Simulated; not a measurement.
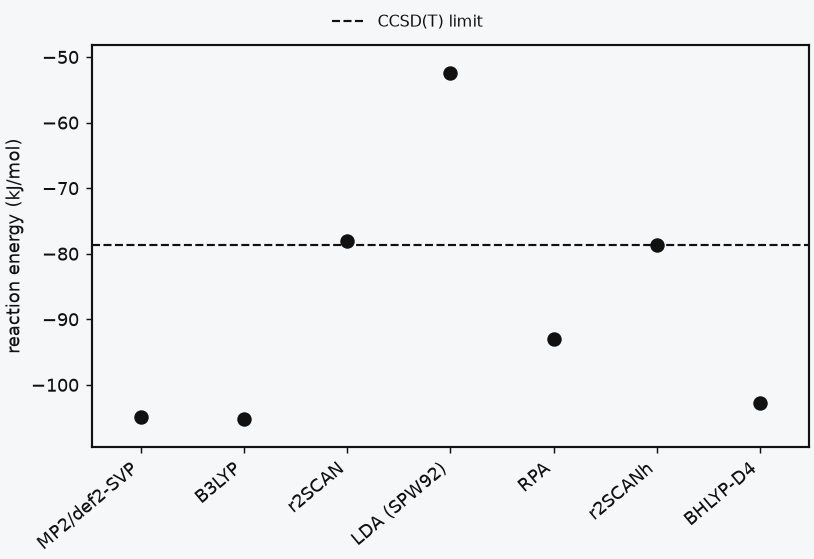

Electronic reaction energy of CH₇AlB₂ (B[CH](B)[AlH2]) + HF (F) → BH₂F (BF) + CH₆AlB (B[CH2][AlH2]) (SMILES in brackets) at several levels (functionals in def2-TZVPP unless a basis is named), isolated molecules at PBE0-D4 triple-zeta geometries, minima by their frequencies, no zero-point or thermal terms. The line is frozen-core CCSD(T) at the basis limit (MP2 extrapolated from triple and quadruple zeta, plus CCSD(T) less MP2 in a smaller set). RPA holds a correlation term that converges slowly with the basis, so part of the distance to the limit is basis error. No dispersion term is added to B3LYP, r2SCAN and r2SCANh. The distance of MP2/def2-SVP to the limit includes basis error. The limit lies 6.3 kJ/mol from CCSD(T)/def2-TZVPP, so the line itself is uncertain by a part of that.

Question: Which level comes closest to the line (CCSD(T) limit), and which misses most?

Answer: Closest r2SCANh (−78.7 kJ/mol), against −78.7 kJ/mol; farthest B3LYP (−105.3 kJ/mol).

Question: Give the values.

Answer:
```
        level  kJ/mol  less CCSD(T) limit
 MP2/def2-SVP  −104.9               −26.3
        B3LYP  −105.3               −26.6
       r2SCAN   −78.1                 0.6
  LDA (SPW92)   −52.4                26.2
          RPA   −93.0               −14.3
      r2SCANh   −78.7                 0.0
     BHLYP-D4  −102.8               −24.2
CCSD(T) limit   −78.7                 0.0
```
